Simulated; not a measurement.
# TaAl2N3: one candidate of a structure search

Where does this trial cell of TaAl2N3 go when cell and atoms are let free?

Program: an electronic-structure code. Level of theory: DFT PBE, scalar-relativistic, plane waves, PAW. These are calculated values, not measurements.

### 1 The structure to begin with

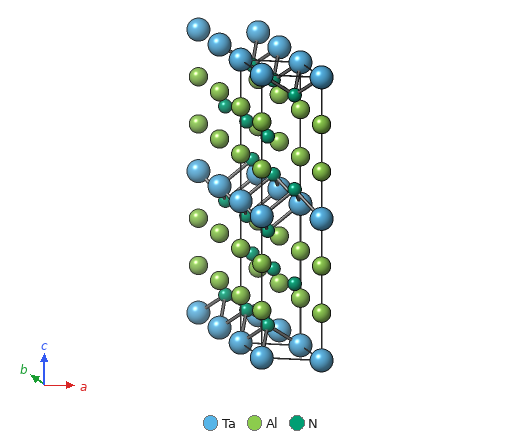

The starting structure, seen slightly off an axis (tantalum blue, aluminium green, nitrogen teal). 1×3×1 cells are drawn. Atoms on the faces are drawn again on the opposite ones.

As a file:

```cif
data_structure
_symmetry_space_group_name_H-M 'P6_3/mmc'
_symmetry_Int_Tables_number 194
_cell_length_a 3.3507
_cell_length_b 3.3507
_cell_length_c 16.2194
_cell_angle_alpha 90.000
_cell_angle_beta 90.000
_cell_angle_gamma 120.000
_cell_volume 157.70
loop_
_atom_site_label
_atom_site_type_symbol
_atom_site_symmetry_multiplicity
_atom_site_Wyckoff_symbol
_atom_site_fract_x
_atom_site_fract_y
_atom_site_fract_z
_atom_site_occupancy
Ta1 Ta 2 a 0.00000 0.00000 0.00000 1
Al1 Al 4 e 0.00000 0.00000 0.66667 1
N1 N 2 d 0.33333 0.66667 0.75000 1
N2 N 4 f 0.33333 0.66667 0.08333 1
```

The start is an ordering of an alloy on its end members' structure types: elements ordered on the sites of the TaN type, Ta/Al on Ta (P6_3/mmc, No. 194).

### 2 A first look at the guess

File input.yaml:

```yaml
crystal:
  lattice:
    - [3.35072842, 0.0, 0.0]
    - [-1.67536421, 2.90181593, 0.0]
    - [0.0, 0.0, 16.21937301]
  atoms:
    - { symbol: Ta, position: [0.0, 0.0, 0.0] }
    - { symbol: Ta, position: [0.0, 0.0, 0.5] }
    - { symbol: Al, position: [0.0, 0.0, 0.66666667] }
    - { symbol: Al, position: [0.0, 0.0, 0.33333333] }
    - { symbol: Al, position: [0.0, 0.0, 0.83333333] }
    - { symbol: Al, position: [0.0, 0.0, 0.16666667] }
    - { symbol: "N", position: [0.33333333, 0.66666667, 0.75] }
    - { symbol: "N", position: [0.33333333, 0.66666667, 0.08333333] }
    - { symbol: "N", position: [0.33333333, 0.66666667, 0.41666667] }
    - { symbol: "N", position: [0.66666667, 0.33333333, 0.91666667] }
    - { symbol: "N", position: [0.66666667, 0.33333333, 0.25] }
    - { symbol: "N", position: [0.66666667, 0.33333333, 0.58333333] }
basis:
  ecutwfc: 420
kpoints:
  mp_grid: { grid: [6, 6, 1] }
hamiltonian:
  xc: pbe
scf:
  occupations: { method: gaussian, width: 0.1 }
  lower_state_search: "off"
output:
  forces: true
  stress: true
  eigenvalues: true
```

On the command line:

```
$ dft run input.yaml --threads 1 --pin off --max-ram 2560MiB --backend cpu --events-out ev --progress --plain --runs-dir out
```

Standard output (excerpt; [...] marks lines left out):

```text
[...]
SCF converged after 7 iterations
Free energy (F): -24321.427130 eV
[...]
E sigma→0 (E₀):  -24321.419172 eV
Entropy (-TS):   -0.015915 eV (-1.326 meV/atom)
Fermi energy:    10.465746 eV
[...]
--- Forces (eV/Å), atoms counted from 1 ---
  atom   1  Ta     0.00000000    -0.00000000     0.00000000
  atom   2  Ta     0.00000000     0.00000000     0.00000000
  atom   3  Al     0.00000000     0.00000000     0.49595438
  atom   4  Al    -0.00000000    -0.00000000    -0.49595438
  atom   5  Al    -0.00000000     0.00000000    -0.49595438
  atom   6  Al    -0.00000000    -0.00000000     0.49595438
  atom   7  N      0.00000000     0.00000000     0.00000000
  atom   8  N      0.00000000     0.00000000     0.34732014
[...]
--- Stress (GPa, compression-positive) ---
      -41.676811       0.000000       0.000000
        0.000000     -41.676811       0.000000
        0.000000       0.000000     -28.107900
  P = ⅓ Tr σ = -37.1538 GPa (-371.538 kbar)
--- Band table (eV; the first three rows and the last of 7) ---
[...]
```

It took 3.2 s on 1 thread of Arm Neoverse V1, shared host; peak memory 0.4 GiB.

The probe gives pressure -37.2 GPa, largest force 0.50 eV/Å, gap on this mesh none (metal). A guess like this is first relaxed loosely on the coarse mesh.

### 3 Spin check on a coarse mesh

Changes to input.yaml since step 2:

```diff
@@ -6,4 +6,4 @@
   atoms:
-    - { symbol: Ta, position: [0.0, 0.0, 0.0] }
-    - { symbol: Ta, position: [0.0, 0.0, 0.5] }
+    - { symbol: Ta, position: [0.0, 0.0, 0.0], spin: 1.0 }
+    - { symbol: Ta, position: [0.0, 0.0, 0.5], spin: 1.0 }
     - { symbol: Al, position: [0.0, 0.0, 0.66666667] }
@@ -31 +31,4 @@
   eigenvalues: true
+  populations: true
+magnetization:
+  spin_polarized: true
```

On the command line:

```
$ dft run input.yaml --threads 1 --pin off --max-ram 2560MiB --backend cpu --events-out ev --progress --plain --runs-dir out
```

Standard output (excerpt; [...] marks lines left out):

```text
[...]
SCF converged after 17 iterations
Magnetization: 0.0000 μB (34.0000 up, 34.0000 down)
Absolute magnetization: 0.0000 μB (∫|ρ↑−ρ↓|, with the PAW one-centre terms)
Spin contamination: 0.0000 ħ² per cell (⟨S²⟩ above its minimum at these occupations)
[...]
Free energy (F): -24321.427130 eV
[...]
E sigma→0 (E₀):  -24321.419172 eV
Entropy (-TS):   -0.015915 eV (-1.326 meV/atom)
Fermi energy:    10.465750 eV
[...]
  site symbol       q [e]    m [muB]
     0     Ta     12.0910     0.0000
     1     Ta     12.0910     0.0000
     2     Al      2.1579    -0.0000
     3     Al      2.1579    -0.0000
     4     Al      2.1579    -0.0000
     5     Al      2.1579    -0.0000
     6      N      5.8170    -0.0000
     7      N      5.7759     0.0000
     8      N      5.7759     0.0000
     9      N      5.7759     0.0000
    10      N      5.8170    -0.0000
    11      N      5.7759     0.0000
  spilling = 0.006596 (of n_electrons = 68.000000)
```

Run time: 13 s. Hardware: 1 thread of Arm Neoverse V1, shared host; peak memory 0.46 GiB.

Site by site:

| atom | Löwdin electrons |
| --- | --- |
| Ta1 | 12.09 |
| Ta2 | 12.09 |
| Al3 | 2.16 |
| Al4 | 2.16 |
| Al5 | 2.16 |
| Al6 | 2.16 |
| N7 | 5.82 |
| N8 | 5.78 |
| N9 | 5.78 |
| N10 | 5.78 |
| N11 | 5.82 |
| N12 | 5.78 |

The Löwdin counts miss 0.45 of the 68 electrons, which the atomic orbitals do not span, so they are no charges.

The same cell is solved with trial moments on Ta. The largest site moment that stays is 0.00 μB and the cell's total 0.00 μB. The workflow keeps spin only above 0.25 μB on a site, so the next run goes without spin.

(Part 1 of 4 ends here.)
